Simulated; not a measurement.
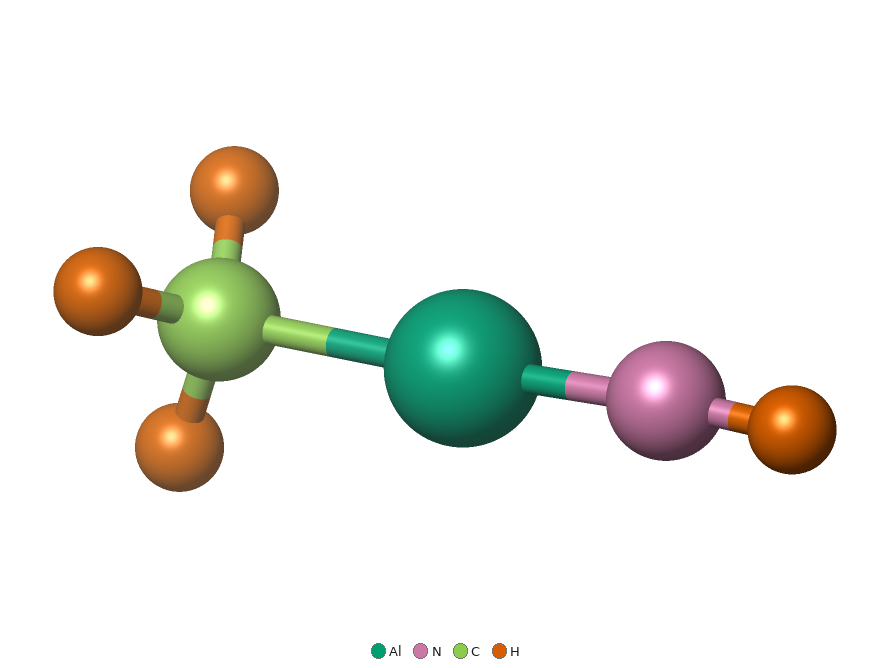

The geometry was computed by an optimisation with PBE0-D4/def2-TZVP. Method: RKS PBE0-D4/def2-TZVP.

Predict the main results.

The species is CH₄AlN.
- dipole moment: 3.53 D
- harmonic zero-point energy: 126.8 kJ/mol
- dispersion correction: −8.2 kJ/mol

The PBE0-D4/def2-TZVP vibrational analysis behind this (7 atoms in its input) took 53 s of wall time on 4 threads of Intel Xeon at 2.5 GHz. The host was shared, so the time is rough. The program was a development build.
